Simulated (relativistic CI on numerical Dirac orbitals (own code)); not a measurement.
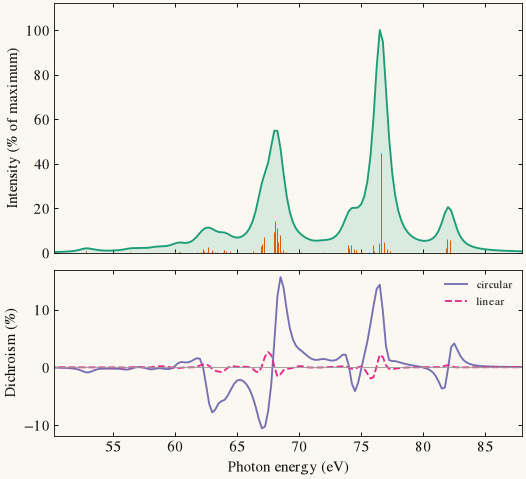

Computed core-level spectrum (absorption) of an ion of charge +6 in a field of Td symmetry with 10Dq = −19,000 cm⁻¹. Sticks are the strongest transitions, on a scale of their own. Multiplet model: relativistic Dirac–Coulomb–Breit theory, one configuration a step, Slater integrals scaled by 1, 10 K, Voigt broadening (Lorentzian 1.2 eV, Gaussian 0.3 eV full widths), computed with a radial Dirac CI code. Dichroism is for the ground state at zero temperature, magnetised by an exchange field of 10 meV on Sz (linear: z less the mean of x and y).

Identify the element and the shell or line.

M₂,₃ X-ray absorption of Fe⁶⁺ (iron, Z = 26), initial configuration [Ar] 3d². The main maxima lie at 62.7 eV (11), 68.1 eV (55), 76.6 eV (100) and 82.0 eV (21), heights in % of the largest; the centroid is at 72.5 eV. The ground state has S = 1.00. The circular dichroism (Δm = −1 less Δm = +1) is largest at 68.5 eV, 16 % of the isotropic maximum. The magnetised ground state has ⟨Lz⟩ = 0.13 and ⟨Sz⟩ = −1.00.

Known limits: free-ion energies, so absolute edge positions are off by a few eV from solids; core and valence shell share one n, so the strongest features autoionise and are far broader and can lie several eV off in experiment.
